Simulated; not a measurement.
# Sc2TaF3: from a guess to a relaxed structure

Aim: relax a trial structure of Sc2TaF3 and see where it ends.

Computed with an electronic-structure code (DFT PBE, scalar-relativistic, plane waves, PAW, unless a step's input says otherwise).

### 1 The starting structure

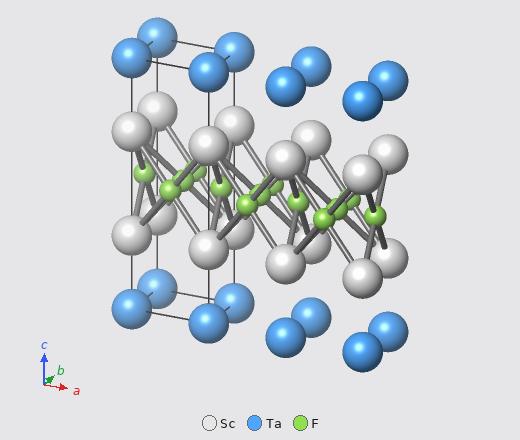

The starting structure, seen slightly off an axis (scandium white, tantalum blue, fluorine green). 3×1×1 cells are drawn. Atoms on the faces are drawn again on the opposite ones.

Coordinates:

```
CELL_PARAMETERS angstrom
3.47389 0.00000 0.00000
-1.73695 3.00848 0.00000
0.00000 0.00000 8.34346
ATOMIC_POSITIONS crystal
Sc 0.00000 0.00000 0.29320
Sc 0.00000 0.00000 0.70680
Ta 0.00000 0.00000 0.00000
F 0.50000 0.00000 0.50000
F 0.00000 0.50000 0.50000
F 0.50000 0.50000 0.50000
```

Recipe of the guess: random cell by space group and Wyckoff sites (P6/mmm, No. 191). Lengths come from tabulated atomic sizes and are only a guess.

### 2 A first look at the guess

File input.yaml:

```yaml
crystal:
  lattice:
    - [3.47389339, 0.0, 0.0]
    - [-1.73694669, 3.00847993, 0.0]
    - [0.0, 0.0, 8.34345714]
  atoms:
    - { symbol: Sc, position: [0.0, 0.0, 0.29320043] }
    - { symbol: Sc, position: [0.0, 0.0, 0.70679957] }
    - { symbol: Ta, position: [0.0, 0.0, 0.0] }
    - { symbol: F, position: [0.5, 0.0, 0.5] }
    - { symbol: F, position: [0.0, 0.5, 0.5] }
    - { symbol: F, position: [0.5, 0.5, 0.5] }
basis:
  ecutwfc: 420
kpoints:
  mp_grid: { grid: [6, 6, 2] }
hamiltonian:
  xc: pbe
scf:
  occupations: { method: gaussian, width: 0.1 }
  lower_state_search: "off"
output:
  forces: true
  stress: true
  eigenvalues: true
```

The run is started by

```sh
$ dft run input.yaml --threads 1 --pin off --max-ram 2560MiB --backend cpu --events-out ev --progress --plain --runs-dir out
```

Output, shortened:

```text
Warning: RAYON_NUM_THREADS=1 ignored (pool sized by the plan → 1); use --threads N
[...]
Pseudopotentials: kind: paw
Pseudopotential: Sc, paw, valence charge 11, recommended cutoff 420 eV (normal), Sc.paw
Pseudopotential: Ta, paw, valence charge 13, recommended cutoff 420 eV (normal), Ta.paw
Pseudopotential: F, paw, valence charge 7, recommended cutoff 420 eV (normal), F.paw
Functional definition: PBE
[...]
Crystal: 6 atoms, lattice volume = 87.199 Å³
Basis set: ecut = 420 eV, 1677 PW (Γ), exchange–correlation on 48×48×120 points (8 copies of the dense FFT grid, shifted against one another)
Bands: 34, of which v1, the nominal top of the filled ones, is band 28 counted from 1 (27 counted from 0)
Symmetry: 24 space group operations
[...]
SCF converged after 9 iterations
Free energy (F): -16617.410880 eV
[...]
E sigma→0 (E₀):  -16617.401998 eV
Entropy (-TS):   -0.017763 eV (-2.961 meV/atom)
Fermi energy:    11.524333 eV
[...]
--- Forces (eV/Å), atoms counted from 1 ---
  atom   1  Sc     0.00000000     0.00000000     3.06812592
  atom   2  Sc     0.00000000     0.00000000    -3.06812592
  atom   3  Ta     0.00000000    -0.00000000     0.00000000
  atom   4  F     -0.00000000     0.00000000     0.00000000
  atom   5  F      0.00000000     0.00000000     0.00000000
  atom   6  F      0.00000000    -0.00000000     0.00000000
[...]
--- Stress (GPa, compression-positive) ---
       52.944125       0.000000       0.000000
        0.000000      52.944125       0.000000
        0.000000       0.000000       1.891183
  P = ⅓ Tr σ = 35.9265 GPa (359.265 kbar)
--- Band table (eV; the first three rows and the last of 14) ---
[...]
```

It took 3.3 s on 1 thread of Intel Xeon at 2.70GHz, shared host; peak memory 0.39 GiB.

Read-out: pressure 35.9 GPa, largest force 3.07 eV/Å, gap on this mesh none (metal). A guess like this is first relaxed loosely on the coarse mesh.

### 3 Spin check on a coarse mesh

input.yaml, as its differences from that of step 2:

```diff
@@ -8,3 +8,3 @@
     - { symbol: Sc, position: [0.0, 0.0, 0.70679957] }
-    - { symbol: Ta, position: [0.0, 0.0, 0.0] }
+    - { symbol: Ta, position: [0.0, 0.0, 0.0], spin: 1.0 }
     - { symbol: F, position: [0.5, 0.0, 0.5] }
@@ -25 +25,4 @@
   eigenvalues: true
+  populations: true
+magnetization:
+  spin_polarized: true
```

The run is started by

```sh
$ dft run input.yaml --threads 1 --pin off --max-ram 2560MiB --backend cpu --events-out ev --progress --plain --runs-dir out
```

Output, shortened:

```text
[...]
SCF converged after 23 iterations
Magnetization: -0.0000 μB (28.0000 up, 28.0000 down)
Absolute magnetization: 0.0000 μB (∫|ρ↑−ρ↓|, with the PAW one-centre terms)
Spin contamination: 0.0000 ħ² per cell (⟨S²⟩ above its minimum at these occupations)
[...]
        0.000000       0.000000       1.892628
  P = ⅓ Tr σ = 35.9264 GPa (359.264 kbar)
--- Band table (eV; the first three rows and the last of 28) ---
[...]
--- Löwdin populations: 6 sites ---
  site symbol       q [e]    m [muB]
     0     Sc     10.3628     0.0000
     1     Sc     10.3628     0.0000
     2     Ta     12.9464    -0.0000
     3      F      7.3040     0.0000
     4      F      7.3040     0.0000
     5      F      7.3040     0.0000
  spilling = 0.007431 (of n_electrons = 56.000000)
```

Run time: 14 s. Hardware: 1 thread of Intel Xeon at 2.70GHz, shared host; peak memory 0.43 GiB.

Per atom:

```
atom  Löwdin electrons
 Sc1             10.36
 Sc2             10.36
 Ta3             12.95
  F4              7.30
  F5              7.30
  F6              7.30
```

The Löwdin counts miss 0.42 of the 56 electrons, which the atomic orbitals do not span, so they are no charges.

The same cell is solved with trial moments on Ta. The largest site moment that stays is 0.00 μB and the cell's total 0.00 μB. The workflow keeps spin only above 0.25 μB on a site, so the next run goes without spin.

(Part 1 of 3 ends here.)
